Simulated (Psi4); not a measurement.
# CHFGaN (SMILES N#[C][GaH][F]): B3LYP/6-31G(d) (Cartesian functions)

What is the energy change on altering one bond length of CHFGaN at B3LYP/6-31G* (Cartesian functions)? 

The results are computed with Psi4 1.11.

### 1 Starting point

CHFGaN: 5 atoms, total charge 0, spin state singlet. As SMILES, `N#[C][GaH][F]`. Geometry: relaxed at PBE0-D4/def2-TZVP.

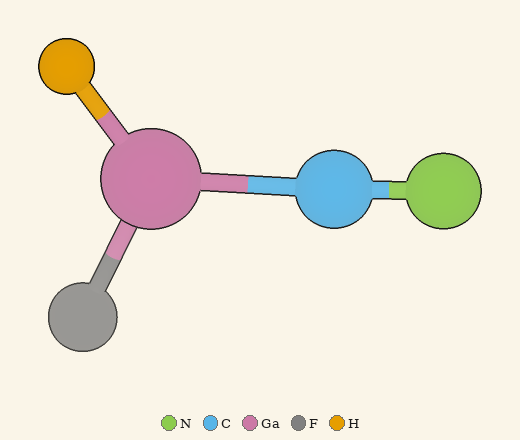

The structure, seen from a chosen angle (nitrogen green, carbon blue, gallium pink, fluorine grey, hydrogen amber).

### 2 A single-point energy at B3LYP/6-31G(d) (Cartesian functions)

The input, chfgan.in:

```
memory 2200 MB

molecule {
  N      1.214000    -1.657200     1.266000
  C      0.641000    -0.864700     0.656300
  Ga    -0.259700     0.519000    -0.345500
  F     -1.724700    -0.053500    -1.092600
  H      0.179200     1.982700    -0.525600
  units angstrom
  symmetry c1
}

set {
  basis                6-31G*
  puream               false
  e_convergence        1e-09
  d_convergence        1e-08
  scf_type             pk
  dft_radial_points    99
  dft_spherical_points 590
}

e, wfn = energy("b3lyp", return_wfn=True)
```

The run is started by

```console
$ psi4 -n 1 chfgan.in chfgan.out
```

chfgan.out:

```text
[...]
  Running in c1 symmetry.
[...]
  Nuclear repulsion =  224.030503645129642
[...]
  Multiplicity = 1
[...]
  Nalpha       = 27
  Nbeta        = 27
[...]
    Number of basis functions: 82
[...]
   @RKS iter   1: -2115.88205516089783   -1.75924e+00   3.90000e-02 DIIS/ADIIS
[...]
   @RKS iter  13: -2117.94536105614998   -4.54747e-12   5.39096e-09 DIIS
[...]
    Orbital Energies [Eh]
    ---------------------
    Doubly Occupied:
       1A   -372.628427     2A    -46.011629     3A    -40.769928
       4A    -40.765289     5A    -40.764873     6A    -24.677744
       7A    -14.357232     8A    -10.227018     9A     -5.580995
      10A     -3.869737    11A     -3.859697    12A     -3.858592
      13A     -1.148690    14A     -0.919374    15A     -0.900693
      16A     -0.897995    17A     -0.896458    18A     -0.893686
      19A     -0.887071    20A     -0.551035    21A     -0.451362
      22A     -0.414043    23A     -0.401492    24A     -0.386102
      25A     -0.359829    26A     -0.356841    27A     -0.353986
[...]
  @RKS Final Energy: -2117.94536105614998
   => Energetics <=
    Nuclear Repulsion Energy =            224.0305036451296417
    One-Electron Energy =               -3393.6889040545015632
    Two-Electron Energy =                1130.8058895429639961
    DFT Exchange-Correlation Energy =     -79.0928501897419522
    Empirical Dispersion Energy =           0.0000000000000000
    VV10 Nonlocal Energy =                  0.0000000000000000
    Total Energy =                      -2117.9453610561499772
[...]
 Multipole Moments:
 ------------------------------------------------------------------------------------
     Multipole            Electronic (a.u.)      Nuclear  (a.u.)        Total (a.u.)
 ------------------------------------------------------------------------------------
 L = 1.  Multiply by 2.5417464519 to convert [e a0] to [Debye]
 Dipole X            :         -1.9888845            2.0203330            0.0314485
 Dipole Y            :          2.4716493           -1.3013557            1.1702936
 Dipole Z            :         -2.0293502            1.6835789           -0.3457713
 Magnitude           :                                                    1.2207104
[...]
```

It took 8.1 s on 1 thread of Intel Xeon 6975P-C (Granite Rapids), shared host; peak memory 0.81 GiB.

### 3 The distorted shape: energy and gradient at B3LYP/6-31G(d) (Cartesian functions)

The input, chfgan.json:

```json
{
  "schema_name": "qcschema_input",
  "schema_version": 1,
  "molecule": {
    "schema_name": "qcschema_molecule",
    "schema_version": 2,
    "symbols": ["N", "C", "Ga", "F", "H"],
    "geometry": [2.1696985, -3.54661909, 2.44345178, 1.08688543, -2.04901114, 1.29128577, -0.61519089, 0.5658029, -0.60184187, -3.38363966, -0.51606531, -2.01365625, 0.33863892, 3.74675999, -0.99324005],
    "molecular_charge": 0,
    "molecular_multiplicity": 1,
    "fix_symmetry": "c1"
  },
  "driver": "gradient",
  "model": {
    "method": "b3lyp",
    "basis": "6-31G*"
  },
  "keywords": {
    "puream": false,
    "e_convergence": 1e-09,
    "d_convergence": 1e-08,
    "scf_type": "pk",
    "dft_radial_points": 99,
    "dft_spherical_points": 590
  }
}
```

The run is started by

```console
$ psi4 --qcschema chfgan.json -n 1 --memory 2200MB
```

stdout:

```text
[...]
  Running in c1 symmetry.
[...]
  Nuclear repulsion =  222.430219757176758
[...]
  Multiplicity = 1
[...]
  Nalpha       = 27
  Nbeta        = 27
[...]
    Number of basis functions: 82
[...]
   @RKS iter   1: -2115.79103656845473   -1.75799e+00   3.91768e-02 ADIIS/DIIS
[...]
   @RKS iter  14: -2117.93496771720174    4.54747e-13   2.02837e-09 DIIS
[...]
    Orbital Energies [Eh]
    ---------------------
    Doubly Occupied:
       1A   -372.633140     2A    -46.015034     3A    -40.773357
       4A    -40.768892     5A    -40.768502     6A    -24.682095
       7A    -14.360785     8A    -10.231256     9A     -5.584344
      10A     -3.873156    11A     -3.863231    12A     -3.861735
      13A     -1.152402    14A     -0.922671    15A     -0.903294
      16A     -0.901403    17A     -0.899475    18A     -0.895037
      19A     -0.889933    20A     -0.550024    21A     -0.450874
      22A     -0.408516    23A     -0.404917    24A     -0.384040
      25A     -0.362951    26A     -0.359568    27A     -0.348372
[...]
  @RKS Final Energy: -2117.93496771720174
   => Energetics <=
    Nuclear Repulsion Energy =            222.4302197571767579
    One-Electron Energy =               -3390.3720910866441045
    Two-Electron Energy =                1129.0664292755434417
    DFT Exchange-Correlation Energy =     -79.0595256632780803
    Empirical Dispersion Energy =           0.0000000000000000
    VV10 Nonlocal Energy =                  0.0000000000000000
    Total Energy =                      -2117.9349677172017437
[...]
 Multipole Moments:
 ------------------------------------------------------------------------------------
     Multipole            Electronic (a.u.)      Nuclear  (a.u.)        Total (a.u.)
 ------------------------------------------------------------------------------------
 L = 1.  Multiply by 2.5417464519 to convert [e a0] to [Debye]
 Dipole X            :         -2.0691904            2.0858440            0.0166535
 Dipole Y            :          2.1472586           -1.0828798            1.0643788
 Dipole Z            :         -1.9787166            1.6566970           -0.3220197
 Magnitude           :                                                    1.1121494
[...]
  -Total Gradient:
     Atom            X                  Y                   Z
    ------   -----------------  -----------------  -----------------
       1       -0.013698900526     0.019860140872    -0.014864693322
       2        0.011128025380    -0.019493092327     0.013126314301
       3       -0.010583106735    -0.039717495238     0.005724921377
       4        0.001194500027    -0.001182346271     0.001124134983
       5        0.011901998724     0.040445686399    -0.005119825924
[...]
```

The result, in JSON:

```text
{
 "driver": "gradient",
 "model": {
  "method": "b3lyp",
  "basis": "6-31G*"
 },
 "success": true,
 "return_result": [-0.013698900525794255, 0.019860140871654997, -0.014864693322465705, 0.01112802537995397, -0.0194930923269912, 0.013126314300985514, -0.010583106734923296, -0.03971749523790469, 0.00572492137650878, 0.0011945000270458528, -0.0011823462714603272, 0.0011241349831760256, 0.0119019987244188, 0.040445686399168804, -0.005119825923953136],
 "properties": {
  "calcinfo_nbasis": 82,
  "calcinfo_nmo": 82,
  "calcinfo_nalpha": 27,
  "calcinfo_nbeta": 27,
  "calcinfo_natom": 5,
  "nuclear_repulsion_energy": 222.43021975717676,
  "return_energy": -2117.9349677172017,
  "return_gradient": [-0.013698900525794255, 0.019860140871654997, -0.014864693322465705, 0.01112802537995397, -0.0194930923269912, 0.013126314300985514, -0.010583106734923296, -0.03971749523790469, 0.00572492137650878, 0.0011945000270458528, -0.0011823462714603272, 0.0011241349831760256, 0.0119019987244188, 0.040445686399168804, -0.005119825923953136],
  "scf_one_electron_energy": -3390.372091086644,
  "scf_two_electron_energy": 1129.0664292755434,
  "scf_xc_energy": -79.05952566327808,
  "scf_dipole_moment": [0.016653517276967733, 1.0643787933503224, -0.3220196560666313],
  "scf_total_energy": -2117.9349677172017,
  "scf_total_gradient": [-0.013698900525794255, 0.019860140871654997, -0.014864693322465705, 0.01112802537995397, -0.0194930923269912, 0.013126314300985514, -0.010583106734923296, -0.03971749523790469, 0.00572492137650878, 0.0011945000270458528, -0.0011823462714603272, 0.0011241349831760256, 0.0119019987244188, 0.040445686399168804, -0.005119825923953136],
  "scf_iterations": 14
 }
}
```

Wall time 11 s (1 thread of Intel Xeon 6975P-C (Granite Rapids), shared host); peak memory 0.8 GiB.

### 4 Results

At B3LYP/6-31G* (Cartesian functions):

| quantity | value |
| --- | --- |
| first shape: total energy | -2117.94536 Eh |
| first shape: dipole moment | 3.10 D |
| first shape: HOMO energy | -9.63 eV |
| first shape: LUMO energy | -2.67 eV |
| first shape: HOMO–LUMO gap | 6.97 eV |
| distorted shape: total energy | -2117.93497 Eh |
| distorted shape: dipole moment | 2.83 D |
| distorted shape: HOMO energy | -9.48 eV |
| distorted shape: LUMO energy | -2.69 eV |
| distorted shape: HOMO–LUMO gap | 6.79 eV |
| distorted shape: largest force on an atom | 2.184 eV/Å |
| energy change with the Ga3–H5 bond stretched from 1.539 to 1.770 Å | 0.283 eV |

**Reading.** With the Ga3–H5 bond stretched from 1.539 to 1.770 Å the energy rises by 0.28 eV (6.5 kcal/mol). The first shape isn't relaxed at this level, so the change isn't measured from a minimum.
